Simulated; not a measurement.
# AgBr: vibrational heat capacity

AgBr in the hexagonal space group P6₃/mmc; a = 4.267 Å and c = 6.363 Å. The phonons behind the curve were computed with PBE from force constants that density-functional perturbation theory gave on 3 × 3 × 2 wavevectors, at the computed lattice constants.

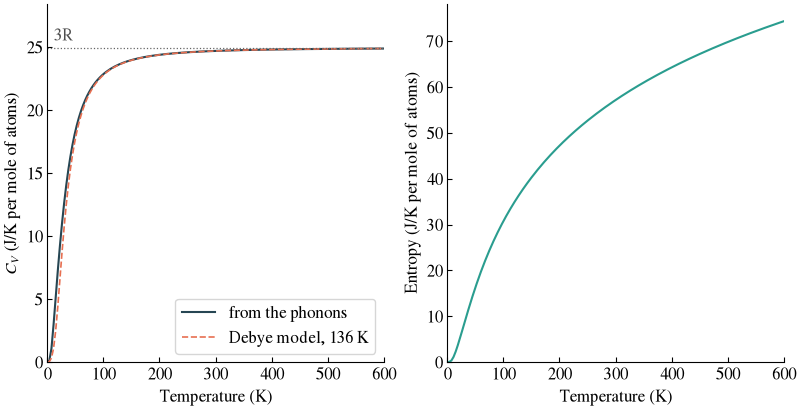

At 300 K the heat capacity is 24.7 J/K per mole of atoms, 99 % of the classical 3R = 24.9. It passes half of the classical value at 30 K. The highest phonon frequency is 125 cm⁻¹, which corresponds to 180 K: far below that temperature the stiffest modes are hardly excited. The dashed line is a Debye model with 136 K, taken from the second moment of the spectrum. It departs most near 19 K, where it is 2.8 J/K lower than the sum over the computed modes. The vibrational entropy at 300 K is 57.1 J/K per mole of atoms. The calculation is harmonic and at constant volume, so a measured heat capacity at constant pressure lies somewhat higher at high temperature.

This is a hypothetical crystal: its structure was drawn up for calculations, not measured.

Run time: 4.9 min on 4 threads of Arm Neoverse V2, shared host (DFPT phonons, PBE, AgBr, 4 atoms, k-mesh 9×9×6, cutoff 420 eV, q-mesh 3×3×2).
